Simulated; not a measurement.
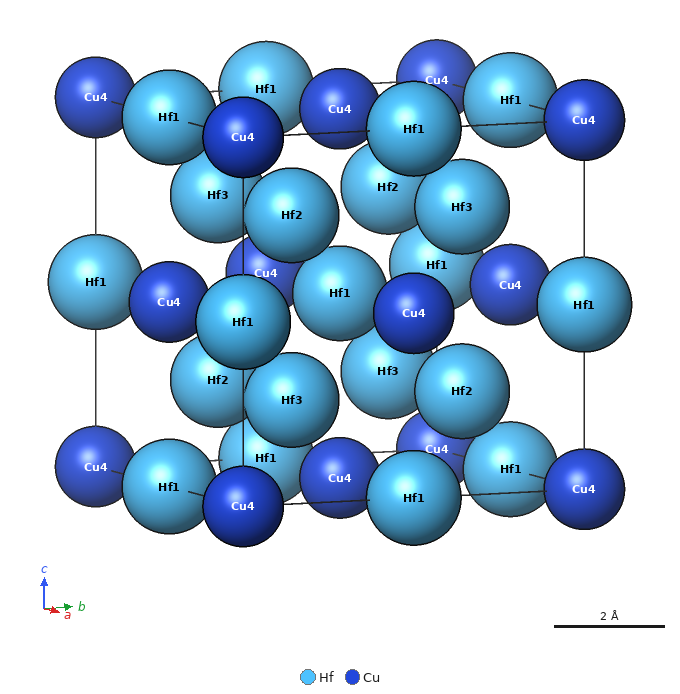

The structure as given in the input (spheres-only view of the cell 4 times as large as that of the calculation, set on its symmetry axes, seen slightly off an axis; atoms are numbered from 1 in the order of the input).

Single-point calculation, with input and output: Hf3Cu

The run: single-point calculation of Hf3Cu (Fm-3m, 4 atoms in the cell). Method and program: DFT, PBE, plane waves, PAW, no spin polarisation.

The structure was made by swapping elements on the sites of another compound; it need not be a known phase. Some settings of this run were made unusual or wrong on purpose. Figures and captions count atoms from 1; the log counts them from 0 in places.

**Input file**
```yaml
crystal:
  lattice:
    - [0.0, 3.383319039, 3.383319039]
    - [3.383319039, 0.0, 3.383319039]
    - [3.383319039, 3.383319039, 0.0]
  atoms:
    - { symbol: Hf, position: [0.5, 0.5, 0.5] }
    - { symbol: Hf, position: [0.25, 0.25, 0.25] }
    - { symbol: Hf, position: [0.75, 0.75, 0.75] }
    - { symbol: Cu, position: [0.0, 0.0, 0.0] }
basis:
  ecutwfc: 420
kpoints:
  mp_grid: { grid: [12, 12, 12] }
hamiltonian:
  xc: pbe
scf:
  occupations: { method: fermi_dirac, width: 1.0 }
  max_iter: 100
output:
  forces: true
  eigenvalues: true
  stress: true
```

Machine: 1 thread of Arm Neoverse V2, 112 GiB of memory available, shared host.

Launched with:
```bash
dft run input.yaml --threads 1 --pin off --max-ram 2560MiB --backend cpu --events-out ev --progress --plain --runs-dir out
```

**The program's output**
```
band count auto-derived: 77 (N_el = 97.0; filled up to band 49; 59 by the electrons, moments and atoms)
Engine: dft, aarch64-unknown-linux-gnu
Pseudopotentials: kind: paw
Pseudopotential: Hf, paw, valence charge 26, recommended cutoff 420 eV (normal), Hf.paw
Pseudopotential: Cu, paw, valence charge 19, recommended cutoff 420 eV (normal), Cu.paw
Functional definition: PBE
  parameter kappa = 0.804
  parameter beta = 0.06672455060314922
  exchange = pbe_x(kappa = kappa, mu = beta*pi^2/3)
  correlation = pbe_c(beta = beta)
Crystal: 4 atoms, lattice volume = 77.457 Å³
Basis set: ecut = 420 eV, 1459 PW (Γ), exchange–correlation on 64×64×64 points (8 copies of the dense FFT grid, shifted against one another)
Bands: 77, of which v1, the nominal top of the filled ones, is band 49 counted from 1 (48 counted from 0)
Symmetry: 48 space group operations
Space group: Fm-3m (ITA 225), of the structure as read, at distance tolerance 4.3e-5 Å
k-points: 72 of 1728
Non-local potential: Hf, projectors of the file, l = 0: 3, l = 1: 2, l = 2: 2, l = 3: 3
Non-local potential: Cu, projectors of the file, l = 0: 3, l = 1: 2, l = 2: 3, l = 3: 1
PAW form: soft (Blöchl's): semilocal exchange-correlation on the pseudo side does not see the compensation charge
PAW one-centre angular grid: Hf, 590 points (default); XC on 64 Gauss nodes
PAW one-centre angular grid: Cu, 590 points (default); XC on 64 Gauss nodes
Initial density: superposition of atomic densities (neutral atoms: chi_scale 0, normalization atom), corrected by the library's trained network
Initial wavefunctions: pseudopotential atomic-orbital guess
Functional: x = pbe(κ = 0.804, μ = 0.2195149727645171), c = pbe(β = 0.06672455060314922)
SCF iter   1: F=—  HF=-53795.264252 eV  |F-HF|=—  |Δ(HF+E_count)|=         —  Δρ=5.03e-2  dr2=2.19e0  ethr=1.77e-3  ⟨swp⟩=6.8  Hψ=19751  notcnv=0
preconditioner: auto → Kerker (q_TF=auto, 2.833 Å⁻¹)  [metal: Δε(μ)=0.007 eV  Ē_g=23.006 eV  σ=1.000 eV  W_gap=0.00  n_scr=26 (ndim 8)  ℏωp=38.4 eV  f_vac=0.000  D(μ)=3.93/eV (n_scr^D=26)]
SCF iter   2: F=—  HF=-53795.137434 eV  |F-HF|=—  |Δ(HF+E_count)|=   1.27e-1  Δρ=2.29e-2  dr2=5.99e-1  ethr=1.77e-3  ⟨swp⟩=1.0  Hψ=6408  notcnv=0
SCF iter   3: F=—  HF=-53795.072386 eV  |F-HF|=—  |Δ(HF+E_count)|=   6.50e-2  Δρ=1.04e-2  dr2=1.23e-1  ethr=6.18e-4  ⟨swp⟩=1.0  Hψ=5544  notcnv=0
SCF iter   4: F=—  HF=-53795.059737 eV  |F-HF|=—  |Δ(HF+E_count)|=   1.26e-2  Δρ=2.56e-3  dr2=7.59e-3  ethr=1.27e-4  ⟨swp⟩=1.1  Hψ=5850  notcnv=0
SCF iter   5: F=—  HF=-53795.058922 eV  |F-HF|=—  |Δ(HF+E_count)|=   8.15e-4  Δρ=8.15e-4  dr2=8.20e-4  ethr=7.82e-6  ⟨swp⟩=2.0  Hψ=7717  notcnv=0
SCF iter   6: F=—  HF=-53795.058383 eV  |F-HF|=—  |Δ(HF+E_count)|=   5.39e-4  Δρ=5.87e-4  dr2=2.05e-4  ethr=8.45e-7  ⟨swp⟩=2.0  Hψ=8896  notcnv=0
SCF iter   7: F=—  HF=-53795.058425 eV  |F-HF|=—  |Δ(HF+E_count)|=   4.22e-5  Δρ=1.98e-4  dr2=2.54e-5  ethr=2.11e-7  ⟨swp⟩=2.2  Hψ=6956  notcnv=0
SCF iter   8: F=—  HF=-53795.058423 eV  |F-HF|=—  |Δ(HF+E_count)|=   1.52e-6  Δρ=4.29e-5  dr2=1.27e-6  ethr=2.62e-8  ⟨swp⟩=1.7  Hψ=5751  notcnv=0
SCF iter   9: F=—  HF=-53795.058424 eV  |F-HF|=—  |Δ(HF+E_count)|=   8.25e-8  Δρ=1.04e-5  dr2=1.14e-7  ethr=1.31e-9  ⟨swp⟩=3.0  Hψ=9039  notcnv=0
SCF iter  10: F=-53795.058423 eV  HF=-53795.058423 eV  |F-HF|=1.31e-8  |Δ(HF+E_count)|=   1.14e-7  Δρ=4.00e-6  dr2=1.02e-8  ethr=1.03e-10  ⟨swp⟩=7.6  Hψ=23712  notcnv=0
SCF 1 converged in 10 iterations: F = -53795.058423 eV  dr2 = 1.02e-8
  greatest PAW one-centre occupation: 1.000 electrons in one spin orbital (limit 2), on the Cu atom at site 3 (counted from 0), in its partial waves of l = 0
```

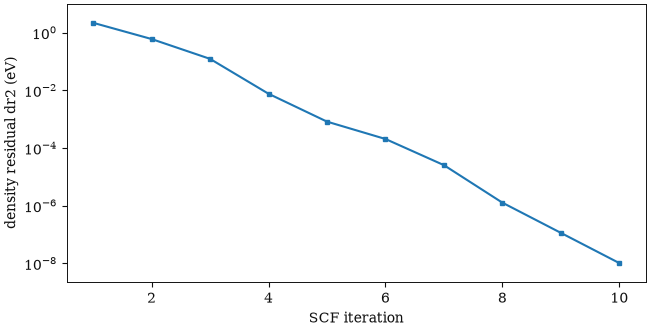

Convergence of the self-consistent field: density residual dr2 against the SCF iteration. The residual falls at every step.

```
SCF converged after 10 iterations
Free energy (F): -53795.058423 eV
Harris-Foulkes:  -53795.058423 eV  (|F-HF|=1.31e-8)
Internal energy: -53783.104968 eV  (E = F + TS)
E sigma→0 (E₀):  -53789.081696 eV
Entropy (-TS):   -11.953455 eV (-2988.364 meV/atom)
Fermi energy:    19.739321 eV
--- Per-component energies (eV) ---
  E_band       = -186.555747
  E_kinetic    = 1585.603587
  E_local      = -19120.330697  (includes V_loc(G=0)·N_el)
  E_nonlocal   = -3350.433714
  E_hartree    = 8896.115370
  E_xc         = -992.168797
  E_vxc        = -917.341173  (∫ρ·V_xc dr)
  E_paw        = -22440.913281  (= ΣΔE_a)
  E_vpaw       = 3823.722911  (= ΣTr[D̂ρ^β])
  E_aug_tail   = 0.000254  (compensation charges beyond the density's cutoff)
  E_ewald      = -18360.977691
  E_smearing   = -11.953455  (= −TS)
  E_closure    = 0.000000  (closes the sum)
  Σ components = -53795.058423   (vs F -53795.058423, Δ=0.00e0)
--- Forces (eV/Å), atoms counted from 1 ---
  atom   1  Hf     0.00000000     0.00000000     0.00000000
  atom   2  Hf    -0.00000000     0.00000000     0.00000000
  atom   3  Hf     0.00000000    -0.00000000     0.00000000
  atom   4  Cu     0.00000000    -0.00000000     0.00000000
  max |Σ_I F_I| component: 9.05e-29 eV/Å
--- Stress (GPa, compression-positive) ---
       12.170275      -0.000000       0.000000
       -0.000000      12.170275      -0.000000
       -0.000000      -0.000000      12.170275
  P = ⅓ Tr σ = 12.1703 GPa (121.703 kbar)
--- Band table (eV; the first three rows and the last of 72) ---
  k-point 0: bands = ["-93.9295", "-51.2722", "-51.2722", "-51.2722", "-41.7489", "-41.7025", "-41.4305", "-10.6110", "-10.6110", "-10.6110", "-10.5410", "-10.5410", "-10.5410", "-9.9727", "-9.9727", "-9.9727", "8.2953", "8.2984", "8.2984", "8.2984", "8.2992", "8.3072", "8.3072", "8.3072", "8.3178", "8.3178", "8.3178", "8.3239", "8.3239", "8.3239", "8.5648", "8.5648", "8.5648", "8.5757", "8.5757", "8.5757", "8.5811", "12.0405", "15.6032", "15.6032", "15.9721", "15.9721", "15.9721", "18.2765", "18.2765", "18.2765", "18.3907", "18.3907", "20.0596", "20.0596", "20.0596", "23.5271", "24.2769", "24.2769", "24.2769", "24.9107", "24.9107", "25.6325", "25.6325", "26.7347", "26.7347", "26.7347", "27.2990", "30.4602", "30.4602", "30.4602", "32.3030", "32.3030", "32.3030", "33.5165", "34.5830", "34.5830", "34.5830", "37.5053", "37.5053", "42.5412", "42.5412"]
  k-point 1: bands = ["-93.9295", "-51.2722", "-51.2722", "-51.2722", "-41.7476", "-41.7029", "-41.4315", "-10.6456", "-10.6285", "-10.6285", "-10.5256", "-10.5256", "-10.4973", "-9.9831", "-9.9705", "-9.9705", "8.2956", "8.2987", "8.2987", "8.2988", "8.2990", "8.3074", "8.3074", "8.3076", "8.3175", "8.3175", "8.3175", "8.3234", "8.3234", "8.3235", "8.5646", "8.5648", "8.5648", "8.5751", "8.5751", "8.5756", "8.5806", "12.1413", "15.6294", "15.6294", "15.9567", "15.9712", "15.9712", "18.0923", "18.0923", "18.1343", "18.6423", "18.6423", "19.9909", "20.0306", "20.0306", "23.7790", "23.8317", "24.0576", "24.0576", "24.8599", "24.8599", "25.6513", "25.6513", "26.7250", "26.8612", "26.8612", "27.6945", "30.0594", "30.4119", "30.4119", "32.3604", "32.3604", "32.5524", "34.0707", "34.6464", "34.7521", "34.7521", "37.5251", "37.5251", "41.8964", "41.9961"]
  k-point 2: bands = ["-93.9295", "-51.2722", "-51.2722", "-51.2722", "-41.7437", "-41.7042", "-41.4341", "-10.6838", "-10.6602", "-10.6602", "-10.4996", "-10.4996", "-10.4372", "-10.0083", "-9.9643", "-9.9643", "8.2966", "8.2988", "8.2997", "8.2997", "8.3000", "8.3079", "8.3079", "8.3085", "8.3164", "8.3167", "8.3167", "8.3219", "8.3219", "8.3224", "8.5641", "8.5649", "8.5649", "8.5735", "8.5735", "8.5756", "8.5795", "12.4364", "15.7007", "15.7007", "15.9173", "15.9691", "15.9691", "17.7882", "17.9435", "17.9435", "18.9726", "18.9726", "19.7467", "19.9673", "19.9673", "23.0316", "23.5535", "23.5535", "24.4066", "24.7692", "24.7692", "25.5266", "25.5266", "26.5460", "27.2574", "27.2574", "28.6394", "29.3242", "30.3100", "30.3100", "32.4631", "32.4631", "33.0710", "34.8356", "35.1187", "35.1187", "35.4348", "37.6764", "37.6764", "40.6878", "41.0796"]
  k-point 71: bands = ["-93.9296", "-51.2722", "-51.2722", "-51.2722", "-41.7154", "-41.7154", "-41.4517", "-10.8867", "-10.6819", "-10.6819", "-10.5776", "-10.3196", "-10.3175", "-10.0011", "-10.0011", "-9.9154", "8.2902", "8.2946", "8.2998", "8.2998", "8.3019", "8.3025", "8.3060", "8.3060", "8.3179", "8.3187", "8.3202", "8.3202", "8.3280", "8.3312", "8.5627", "8.5644", "8.5644", "8.5670", "8.5670", "8.5703", "8.5722", "15.3844", "15.5560", "15.5560", "15.6058", "15.9947", "16.0816", "16.8649", "16.8649", "17.7438", "19.0815", "19.5875", "19.5875", "19.8099", "21.1157", "21.1157", "21.5552", "23.1316", "23.5103", "23.7800", "24.0633", "24.0633", "25.5152", "25.5152", "26.6398", "29.3684", "30.7924", "30.7924", "31.6283", "32.4351", "32.7447", "33.3993", "33.4153", "33.4153", "35.4306", "35.4306", "37.9972", "38.3779", "38.6183", "39.8240", "39.8240"]
```

**What the run reported**

```csv
quantity,value
outcome,converged
space group (tolerance 0.01 Å),Fm-3m (225)
electrons treated,97
free energy,−53795.0584 eV
Fermi energy,19.739 eV
gap on the k-point mesh,none (metallic)
pressure,12.17 GPa
largest force (length of the vector),under 0.001 eV/Å
wall time,28 s
peak memory,0.57 GiB
```

**Diagnosis**

This input holds a deliberate fault: a smearing of electronvolts (`scf.occupations`). So wide a smearing fills empty bands and washes out gaps and moments. The run converged all the same; its numbers are those of the faulty input and shouldn't be used.
